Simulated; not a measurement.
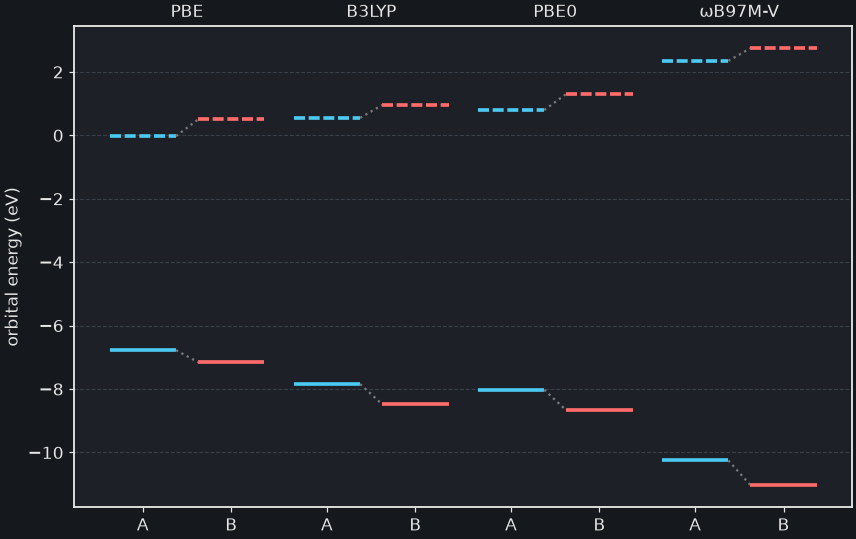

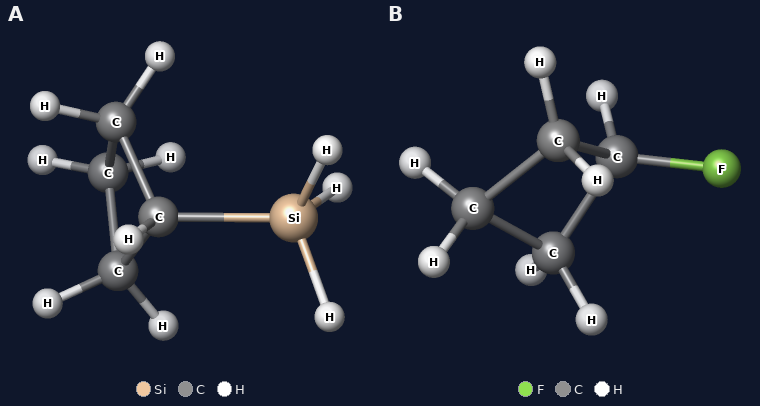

One change: A, C₄H₁₀Si (SMILES [SiH3]C1CCC1), becomes B, C₄H₇F (SMILES FC1CCC1). SiH₃ on C is replaced by F. HOMO (solid) and LUMO (dashed) computed in def2-TZVPP at PBE0-D4/def2-TZVP geometries, both minima by their frequencies, gas phase. Empty levels above zero depend strongly on the basis.

What does the change do to HOMO and LUMO?

PBE: the HOMO falls by 0.38 eV, the LUMO rises by 0.53 eV, and the separation goes from 6.75 to 7.66 eV. B3LYP: the HOMO falls by 0.64 eV, the LUMO rises by 0.41 eV, and the separation goes from 8.39 to 9.44 eV. PBE0: the HOMO falls by 0.65 eV, the LUMO rises by 0.51 eV, and the separation goes from 8.82 to 9.98 eV. ωB97M-V: the HOMO falls by 0.78 eV, the LUMO rises by 0.40 eV, and the separation goes from 12.60 to 13.77 eV.

Do the functionals agree on the effect?

They agree on the direction for both levels; the HOMO shift lies between −0.78 and −0.38 eV and the LUMO shift between 0.40 and 0.53 eV, while the separations themselves differ by up to 6.1 eV between functionals.

Caveats: one conformer of each flexible molecule.
